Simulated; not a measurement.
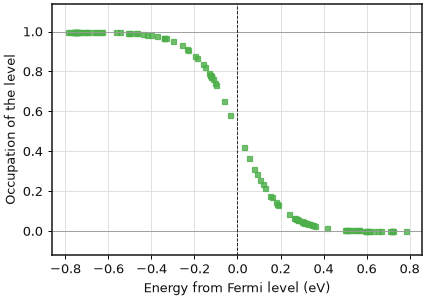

Occupations of the one-electron levels of the k mesh against their energy, from a run on AlCo2Si2, space group Cmmm, 5 atoms in the cell, with the program.

Which smearing scheme was used (Fermi-Dirac, Gaussian, Methfessel-Paxton or cold), and about what width?

Answer. Fermi-Dirac smearing with a width of 0.1 eV. The occupations stay between 0 and 1 and have long exponential tails; the slope at the Fermi level is 1/(4 × width).

Run time: the run behind this (5 atoms in its input) needed 3.5 min on one thread of Arm Neoverse V2. The host was shared with other jobs. The program was a development build.
